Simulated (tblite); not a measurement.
# C2H6ClSi4: the cost of one run

The runs use tblite 0.8.0 and PySCF 2.14.0, with density-fitted response routines of our own; the level of theory stands in each step. All values are computed, except where a source is named. Atoms count from 0, in the outputs and in this text.

**1. Starting geometry**

13 atoms, charge 0, multiplicity 2; geometry from: force field or distance geometry start.

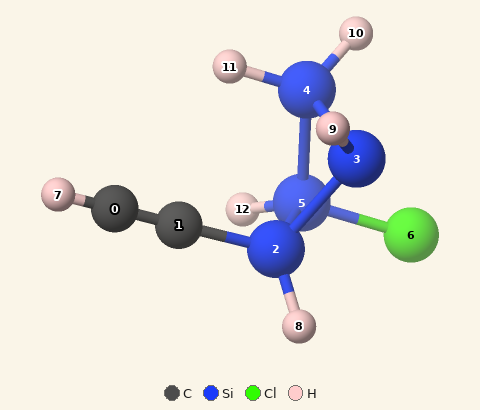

As it starts; carbon dark grey, silicon blue, chlorine green, hydrogen pink, atoms numbered.

**2. Optimising the geometry with GFN2-xTB**

The job: settings as JSON, then the geometry in Å.

```
{"job": {"kind": "relax", "xc": "GFN2-xTB", "basis": "xTB"}, "charge": 0, "multiplicity": 2}
C      2.596300    -0.517000    -1.392500
C      1.775600     0.164400    -0.809200
Si     0.576600     1.170300     0.120400
Si    -0.075400     0.088100     1.976600
Si    -1.252600    -1.186500     0.541900
Si    -1.517000     0.745100    -0.609200
Cl    -2.872500     1.972800     0.395500
H      3.311000    -1.107500    -1.918900
H      0.920800     2.559700     0.296100
H      1.043200    -0.670000     2.565600
H     -2.469000    -1.769800     1.049300
H     -0.354900    -2.051400    -0.208400
H     -1.686500     0.602300    -2.024800
```

Run with:

```
$ OMP_NUM_THREADS=1 python probes_run.py task.json out
```

This one command runs all jobs of the session in turn.

**Question.** How long does this first job take on 1 thread of INTEL XEON PLATINUM 8581C at 2.30GHz, shared host?

About 1.2 s.

The GFN2-xTB geometry optimisation behind this (13 atoms in its input) took 1.2 s of wall time on one thread of Intel Xeon Platinum 8581C, with a peak memory of 0.18 GiB. The machine was shared with other jobs, which can slow a run.
